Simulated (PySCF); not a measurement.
# Run report: C9H16, NMR shielding calculation

System: C9H16.
Method: GIAO KT2/6-31G* NMR shielding, non-relativistic, gas phase (PySCF 2.14.0).

The geometry comes from this level: GFN2-xTB. Figures and captions count atoms from 1; the log counts them from 0 in places.

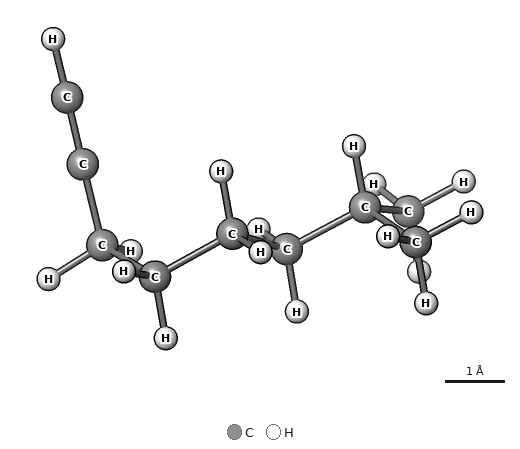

**Figure 1.** The structure (ball-and-stick view, seen at a tilt). Bond lengths as drawn: C–C 1.20 to 1.53 Å and C–H 1.05 to 1.10 Å.

### Summary

```json
{"quantity": "outcome", "value": "converged"}
{"quantity": "total energy", "value": "−358.755451 hartree"}
{"quantity": "HOMO", "value": "−6.06 eV"}
{"quantity": "LUMO", "value": "0.73 eV"}
{"quantity": "dipole moment", "value": "0.51 D"}
{"quantity": "isotropic shielding, C", "value": "126.9 to 176.5 ppm"}
{"quantity": "isotropic shielding, H", "value": "29.7 to 31.9 ppm"}
{"quantity": "hardware", "value": "1 CPU thread, shared host"}
{"quantity": "wall time", "value": "40 s"}
{"quantity": "peak memory", "value": "0.73 GiB"}
```

### Input
```
{"job": {"xc": "KT2", "basis": "6-31G*", "kind": "nmr", "pop": false}, "charge": 0, "multiplicity": 1}
C      3.775667     1.304732     0.507035
C      3.213400     0.260238     0.663639
C      2.523814    -1.002459     0.831158
C      1.663757    -1.346996    -0.391289
C      0.574904    -0.313099    -0.682086
C     -0.537877    -0.304110     0.364509
C     -1.645675     0.713880     0.069245
C     -2.546736     0.870922     1.293599
C     -2.487238     0.306544    -1.137948
H      4.273944     2.218681     0.378923
H      3.268645    -1.789926     0.982719
H      1.903063    -0.951175     1.729306
H      2.317638    -1.422223    -1.263717
H      1.203339    -2.325315    -0.231985
H      0.148655    -0.536759    -1.661790
H      1.031967     0.677835    -0.733941
H     -0.107217    -0.060849     1.337956
H     -0.979512    -1.301780     0.435173
H     -1.175863     1.681291    -0.142106
H     -1.974048     1.208295     2.154768
H     -3.332419     1.597890     1.100306
H     -3.014315    -0.079646     1.543070
H     -2.943594    -0.666940    -0.969438
H     -1.884311     0.253762    -2.040383
H     -3.280925     1.031351    -1.305595
```

The first line tells a small driver script what to run in PySCF; the rest is the geometry in Å.

Run as:
```bash
OMP_NUM_THREADS=1 python <driver script> task.json out
```

### The program's output
```
coarse grid: 19696 points
cycle   1  E = -358.7700190375  dE =  6.379e-01  |g| = 7.055e-01  |ddm| = 4.382e+00
cycle   2  E = -358.6693282483  dE =  1.007e-01  |g| = 9.292e-01  |ddm| = 2.018e+00
cycle   3  E = -358.9138127109  dE = -2.445e-01  |g| = 9.444e-02  |ddm| = 1.243e+00
cycle   4  E = -358.9152691054  dE = -1.456e-03  |g| = 5.851e-02  |ddm| = 1.602e-01
cycle   5  E = -358.9160114931  dE = -7.424e-04  |g| = 2.718e-02  |ddm| = 7.010e-02
cycle   6  E = -358.9162064468  dE = -1.950e-04  |g| = 4.809e-03  |ddm| = 3.057e-02
cycle   7  E = -358.9162120762  dE = -5.629e-06  |g| = 1.110e-03  |ddm| = 6.213e-03
final grid: 186824 points
cycle   8  E = -358.7554188201  dE = -1.889e-04  |g| = 1.065e-02  |ddm| = 8.780e-02
cycle   9  E = -358.7553865221  dE =  3.230e-05  |g| = 1.514e-02  |ddm| = 2.957e-02
cycle  10  E = -358.7554453150  dE = -5.879e-05  |g| = 4.401e-03  |ddm| = 1.969e-02
cycle  11  E = -358.7554505000  dE = -5.185e-06  |g| = 6.992e-04  |ddm| = 4.342e-03
cycle  12  E = -358.7554506279  dE = -1.279e-07  |g| = 1.349e-04  |ddm| = 8.688e-04
cycle  13  E = -358.7554506327  dE = -4.877e-09  |g| = 3.365e-05  |ddm| = 2.416e-04
cycle  14  E = -358.7554506330  dE = -2.735e-10  |g| = 1.010e-05  |ddm| = 4.985e-05
```

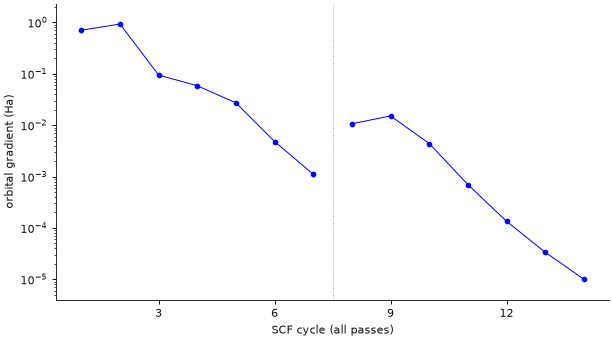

**Figure 2.** Convergence of the self-consistent field: orbital gradient against the SCF cycle. The dotted line marks the change from a coarse to the final integration grid. The first 7 cycles use a coarse grid, the final grid takes over at cycle 8, and the field converges after 14 cycles in all.

```
converged SCF energy = -358.7554506330

GIAO shielding tensors (ppm)
atom      isotropic    diamagn.    paramagn.     s11        s22        s33       span
  0 C      136.450     279.126    -142.676     72.962     78.160    258.227    185.265
  1 C      126.935     244.469    -117.534     41.884     48.357    290.564    248.680
  2 C      176.450     252.639     -76.189    160.888    178.684    189.778     28.889
  3 C      163.838     246.706     -82.868    156.460    164.486    170.567     14.106
  4 C      167.673     248.716     -81.043    155.878    168.255    178.885     23.006
  5 C      156.770     247.970     -91.200    136.804    156.449    177.057     40.253
  6 C      162.917     241.596     -78.679    155.435    162.374    170.940     15.505
  7 C      168.949     249.505     -80.556    148.817    163.916    194.114     45.297
  8 C      172.801     250.088     -77.287    158.301    166.884    193.220     34.920
  9 H       31.093      33.133      -2.040     25.849     26.389     41.042     15.193
 10 H       29.877      24.828       5.049     24.283     29.027     36.320     12.037
 11 H       29.702      31.208      -1.506     25.737     29.412     33.957      8.220
 12 H       30.371      30.574      -0.204     25.460     29.346     36.307     10.847
 13 H       30.874      31.160      -0.286     26.555     30.269     35.797      9.243
 14 H       30.555      33.710      -3.155     24.398     32.238     35.029     10.631
 15 H       30.143      34.833      -4.690     25.303     30.588     34.538      9.235
 16 H       30.380      34.782      -4.402     24.412     32.076     34.651     10.239
 17 H       31.542      34.197      -2.656     27.728     32.507     34.390      6.662
 18 H       30.472      32.728      -2.256     27.281     29.544     34.592      7.311
 19 H       31.187      31.149       0.037     26.872     29.712     36.976     10.104
 20 H       31.206      30.597       0.609     26.978     29.007     37.632     10.654
 21 H       31.551      31.129       0.422     28.767     29.636     36.252      7.485
 22 H       31.901      31.737       0.165     29.061     29.747     36.896      7.834
 23 H       30.841      31.940      -1.099     25.641     30.863     36.020     10.380
 24 H       31.295      31.036       0.259     27.256     29.066     37.563     10.307
```

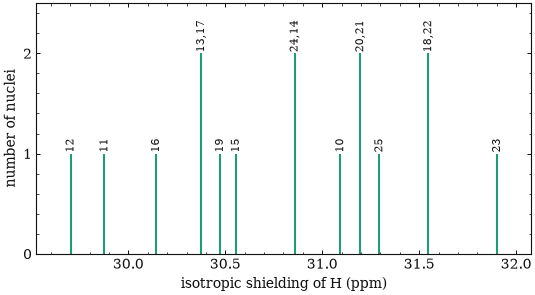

**Figure 3.** Isotropic shieldings of the hydrogen nuclei in this fixed geometry, labelled by atom number; shielding grows to the right, so chemical shift grows to the left. The least shielded is H12 (29.7 ppm), the most shielded H23 (31.9 ppm).

Hardware: one thread of Arm Neoverse V1. The machine was shared with other jobs.
